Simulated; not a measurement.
**Run report: Si3NH7O, nudged elastic band (part 2 of 2)**

Continued. System: Si3NH7O, SMILES N[SiH]1[SiH2]O[SiH2]1. Method: RKS B3LYP-D4/6-31G*. It belongs to a series of runs on one base structure; here: band between the two ends.

Geometry of the input (Å):
```
N  -2.1583  0.6425  0.4049
Si -0.6476  -0.1799  0.6520
Si 1.5342  0.7492  0.4266
O  1.8452  -0.3661  -0.8156
Si 0.4406  -1.2440  -1.1631
H  -2.6638  0.9905  1.2112
H  -2.2677  1.2687  -0.3839
H  -0.8243  -1.0057  1.8802
H  1.6483  2.1504  -0.0754
H  2.5300  0.5843  1.5244
H  0.7070  -2.7082  -1.0952
H  -0.0667  -0.9368  -2.5320
```

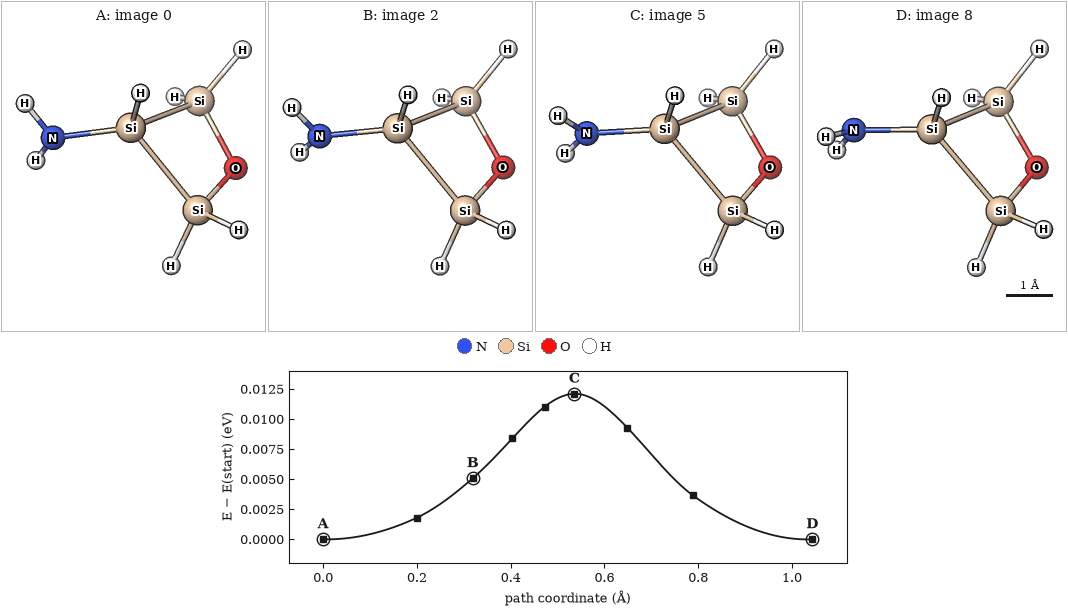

Figure 1. Images of the last band (counted from 0; ball-and-stick, seen at a tilt) above the energy along the path; the line is a cubic interpolation that uses the forces. The highest image is number 5, 0.012 eV above the start and 0.012 eV above the end (the climbing image); start and end have the same energy. The path is 1.04 Å long. The band converged in 15 iterations.

```
Total energy: -27286.44487317 eV, -1002.7583536724 hartree
Atom 0 at    -2.088578     0.786276     0.474293 Å, force     0.007780    -0.017568     0.015146 eV/Å
Atom 1 at    -0.639035    -0.136740     0.631553 Å, force    -0.005225     0.009244    -0.005484 eV/Å
Atom 2 at     1.555409     0.749305     0.400980 Å, force     0.001898    -0.003136    -0.000806 eV/Å
Atom 3 at     1.860628    -0.406962    -0.800442 Å, force    -0.001408     0.000040     0.002326 eV/Å
Atom 4 at     0.443020    -1.263773    -1.160672 Å, force     0.002806    -0.001349     0.000738 eV/Å
Atom 5 at    -2.852054     0.703216     1.129730 Å, force    -0.005023     0.010288    -0.008155 eV/Å
Atom 6 at    -2.262753     1.459370    -0.257887 Å, force     0.000998    -0.000909    -0.000683 eV/Å
Atom 7 at    -0.832164    -0.975272     1.849011 Å, force     0.000756    -0.000422    -0.000362 eV/Å
Atom 8 at     1.694422     2.134938    -0.135663 Å, force    -0.001638     0.000408    -0.001518 eV/Å
Atom 9 at     2.531738     0.601615     1.518098 Å, force     0.000505     0.001227     0.000449 eV/Å
Atom 10 at     0.690030    -2.731149    -1.066270 Å, force    -0.000821    -0.000093    -0.001450 eV/Å
Atom 11 at    -0.023764    -0.975923    -2.548633 Å, force    -0.000626     0.002270    -0.000201 eV/Å
Dipole moment:    -0.635888     0.216736     0.178354 e Å
this run last wrote the band of iteration 15 to [file]
```

## The last band as extended XYZ (Å, eV, eV/Å)
```
12
Properties=species:S:1:pos:R:3:forces:R:3 image=0 energy=-27286.45669
N    -2.1583    0.6425    0.4049    0.0017   0.0000  -0.0073
Si   -0.6476   -0.1799    0.6520   -0.0008  -0.0028   0.0068
Si    1.5342    0.7492    0.4266   -0.0021   0.0023  -0.0001
O     1.8452   -0.3661   -0.8156   -0.0008   0.0017   0.0047
Si    0.4406   -1.2440   -1.1631   -0.0035  -0.0023  -0.0057
H    -2.6638    0.9905    1.2112    0.0005  -0.0001   0.0023
H    -2.2677    1.2687   -0.3839   -0.0005   0.0019   0.0003
H    -0.8243   -1.0057    1.8802    0.0038  -0.0002  -0.0014
H     1.6483    2.1504   -0.0754    0.0017   0.0010   0.0004
H     2.5300    0.5843    1.5244    0.0005   0.0000   0.0000
H     0.7070   -2.7082   -1.0952   -0.0008   0.0007   0.0001
H    -0.0667   -0.9368   -2.5320    0.0003  -0.0022   0.0000
12
Properties=species:S:1:pos:R:3:forces:R:3 image=1 energy=-27286.45489
N    -2.1584    0.6661    0.4090    0.0002   0.0023   0.0091
Si   -0.6507   -0.1658    0.6301   -0.0112   0.0008   0.0026
Si    1.5364    0.7514    0.4144    0.0025   0.0111  -0.0001
O     1.8585   -0.3957   -0.7933   -0.0066  -0.0054  -0.0037
Si    0.4475   -1.2556   -1.1653    0.0114   0.0023  -0.0088
H    -2.7189    0.8907    1.2221    0.0100   0.0062   0.0004
H    -2.2604    1.3733   -0.3085    0.0045  -0.0143  -0.0103
H    -0.8263   -1.0002    1.8527   -0.0025  -0.0028   0.0003
H     1.6580    2.1396   -0.1212   -0.0024   0.0018   0.0032
H     2.5191    0.6152    1.5274    0.0003  -0.0033   0.0037
H     0.6966   -2.7224   -1.0860   -0.0012  -0.0024   0.0038
H    -0.0244   -0.9518   -2.5473   -0.0049   0.0036  -0.0001
12
Properties=species:S:1:pos:R:3:forces:R:3 image=2 energy=-27286.45160
N    -2.1457    0.6914    0.4139   -0.0029  -0.0139  -0.0009
Si   -0.6483   -0.1545    0.6255   -0.0099  -0.0189   0.0014
Si    1.5430    0.7520    0.4064    0.0006   0.0411   0.0382
O     1.8601   -0.3984   -0.7954   -0.0075  -0.0421  -0.0348
Si    0.4477   -1.2611   -1.1629    0.0184   0.0253  -0.0031
H    -2.7684    0.8192    1.2006    0.0098   0.0210   0.0176
H    -2.2536    1.4275   -0.2713    0.0042  -0.0052  -0.0160
H    -0.8320   -0.9920    1.8452    0.0014   0.0023   0.0016
H     1.6746    2.1391   -0.1288   -0.0081   0.0038  -0.0029
H     2.5218    0.6132    1.5227   -0.0033  -0.0048   0.0058
H     0.6999   -2.7268   -1.0747   -0.0020  -0.0077   0.0014
H    -0.0221   -0.9647   -2.5470   -0.0006  -0.0010  -0.0083
12
Properties=species:S:1:pos:R:3:forces:R:3 image=3 energy=-27286.44829
N    -2.1272    0.7214    0.4274   -0.0073  -0.0352   0.0050
Si   -0.6448   -0.1472    0.6258   -0.0090   0.0079  -0.0113
Si    1.5492    0.7522    0.4031   -0.0021   0.0048   0.0149
O     1.8621   -0.4028   -0.7974   -0.0172  -0.0130  -0.0107
Si    0.4472   -1.2634   -1.1615    0.0169   0.0108   0.0002
H    -2.8044    0.7700    1.1757    0.0089   0.0287   0.0142
H    -2.2567    1.4523   -0.2582    0.0103  -0.0012  -0.0106
H    -0.8344   -0.9815    1.8468    0.0029  -0.0018  -0.0020
H     1.6862    2.1385   -0.1337   -0.0056  -0.0031  -0.0008
H     2.5254    0.6084    1.5210   -0.0018   0.0016   0.0016
H     0.6959   -2.7302   -1.0666    0.0001   0.0021  -0.0039
H    -0.0214   -0.9729   -2.5482    0.0040  -0.0016   0.0032
12
Properties=species:S:1:pos:R:3:forces:R:3 image=4 energy=-27286.44566
N    -2.1064    0.7563    0.4492   -0.0053  -0.0281   0.0007
Si   -0.6422   -0.1411    0.6278   -0.0062   0.0082  -0.0022
Si    1.5531    0.7489    0.4027    0.0022   0.0016  -0.0007
O     1.8618   -0.4078   -0.7976   -0.0115  -0.0043   0.0023
Si    0.4446   -1.2647   -1.1604    0.0134   0.0035  -0.0042
H    -2.8319    0.7382    1.1515    0.0066   0.0221   0.0036
H    -2.2576    1.4622   -0.2572    0.0041  -0.0018   0.0003
H    -0.8344   -0.9771    1.8471   -0.0004  -0.0023  -0.0002
H     1.6919    2.1344   -0.1355   -0.0021  -0.0030   0.0011
H     2.5288    0.6034    1.5208   -0.0010   0.0017   0.0000
H     0.6907   -2.7322   -1.0659   -0.0005   0.0012  -0.0009
H    -0.0214   -0.9756   -2.5483    0.0008   0.0014   0.0003
12
Properties=species:S:1:pos:R:3:forces:R:3 image=5 energy=-27286.44458
N    -2.0886    0.7863    0.4743    0.0078  -0.0176   0.0151
Si   -0.6390   -0.1367    0.6316   -0.0052   0.0092  -0.0055
Si    1.5554    0.7493    0.4010    0.0019  -0.0031  -0.0008
O     1.8606   -0.4070   -0.8004   -0.0014   0.0000   0.0023
Si    0.4430   -1.2638   -1.1607    0.0028  -0.0013   0.0007
H    -2.8521    0.7032    1.1297   -0.0050   0.0103  -0.0082
H    -2.2628    1.4594   -0.2579    0.0010  -0.0009  -0.0007
H    -0.8322   -0.9753    1.8490    0.0008  -0.0004  -0.0004
H     1.6944    2.1349   -0.1357   -0.0016   0.0004  -0.0015
H     2.5317    0.6016    1.5181    0.0005   0.0012   0.0004
H     0.6900   -2.7311   -1.0663   -0.0008  -0.0001  -0.0014
H    -0.0238   -0.9759   -2.5486   -0.0006   0.0023  -0.0002
12
Properties=species:S:1:pos:R:3:forces:R:3 image=6 energy=-27286.44740
N    -2.0614    0.8386    0.5202    0.0084   0.0156   0.0234
Si   -0.6352   -0.1296    0.6387    0.0023   0.0042   0.0005
Si    1.5572    0.7495    0.3985    0.0019  -0.0037  -0.0044
O     1.8591   -0.4091   -0.8010   -0.0050  -0.0003   0.0020
Si    0.4385   -1.2629   -1.1591    0.0010   0.0016   0.0026
H    -2.8798    0.6433    1.0794   -0.0109  -0.0190  -0.0220
H    -2.2573    1.4551   -0.2559    0.0054  -0.0021  -0.0022
H    -0.8273   -0.9743    1.8521    0.0019   0.0018   0.0016
H     1.6935    2.1345   -0.1400   -0.0004  -0.0008  -0.0017
H     2.5332    0.6034    1.5158    0.0007   0.0005  -0.0013
H     0.6846   -2.7308   -1.0678   -0.0030   0.0010  -0.0006
H    -0.0282   -0.9727   -2.5470   -0.0023   0.0011   0.0020
12
Properties=species:S:1:pos:R:3:forces:R:3 image=7 energy=-27286.45301
N    -2.0433    0.8756    0.5616   -0.0017   0.0070   0.0146
Si   -0.6315   -0.1259    0.6513    0.0036   0.0024   0.0022
Si    1.5569    0.7513    0.3947   -0.0001  -0.0015  -0.0029
O     1.8534   -0.4067   -0.8056   -0.0052   0.0006   0.0005
Si    0.4301   -1.2616   -1.1538    0.0015  -0.0006   0.0016
H    -2.9043    0.5703    0.9967   -0.0035  -0.0144  -0.0205
H    -2.2207    1.4759   -0.2333    0.0104   0.0042   0.0019
H    -0.8205   -0.9757    1.8613    0.0015  -0.0002   0.0020
H     1.6871    2.1366   -0.1434   -0.0006  -0.0008  -0.0010
H     2.5348    0.6054    1.5099    0.0000   0.0014  -0.0024
H     0.6788   -2.7294   -1.0659   -0.0022   0.0012   0.0006
H    -0.0439   -0.9709   -2.5393   -0.0036   0.0006   0.0035
12
Properties=species:S:1:pos:R:3:forces:R:3 image=8 energy=-27286.45669
N    -2.0230    0.8900    0.5963   -0.0099  -0.0054   0.0000
Si   -0.6290   -0.1445    0.6777   -0.0018   0.0006  -0.0034
Si    1.5435    0.7545    0.3882    0.0046  -0.0009   0.0007
O     1.8348   -0.3854   -0.8287   -0.0002   0.0012  -0.0002
Si    0.4193   -1.2692   -1.1418    0.0000   0.0008   0.0001
H    -2.9291    0.5078    0.8423    0.0116   0.0076  -0.0049
H    -2.1100    1.5592   -0.1595   -0.0012  -0.0034   0.0049
H    -0.8215   -1.0028    1.8809    0.0008   0.0013   0.0005
H     1.6403    2.1472   -0.1376   -0.0028  -0.0007   0.0000
H     2.5400    0.6146    1.4867   -0.0002  -0.0004   0.0008
H     0.6975   -2.7315   -1.0509    0.0003  -0.0010   0.0007
H    -0.0859   -0.9949   -2.5195   -0.0012   0.0004   0.0006
```

## Summary

| quantity | value |
| --- | --- |
| outcome | converged |
| highest image above the start | 0.012 eV |
| highest image above the end | 0.012 eV |
| wall time | 11 min (CPU time 21 min) |
| peak memory | 0.26 GiB |

## Notes

Whether the highest image is a saddle point, and of what order, was not checked.
